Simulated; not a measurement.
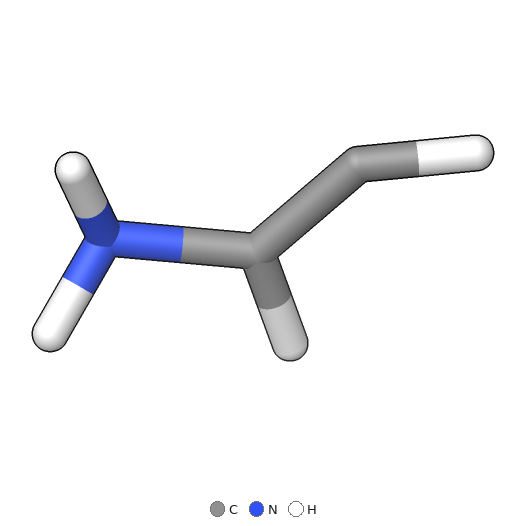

Charge 0, doublet. The geometry was computed by an optimisation with PBE0-D4/def2-TZVP. No frequency run is at hand to confirm it as a minimum. Method: UKS PBE0-D4/def2-TZVPP.

Computed properties:

The species is C₂H₄N.
- HOMO energy (Kohn–Sham orbital): −6.06 eV
- ⟨S²⟩ of the determinant: 0.764
- dispersion correction: −6.4 kJ/mol

Timing: the PBE0-D4/def2-TZVPP run behind this (7 atoms in its input) needed 1.9 s (wall time) on 2 threads of Arm Neoverse V2. The host was shared, so the time is rough. The program was a development build.
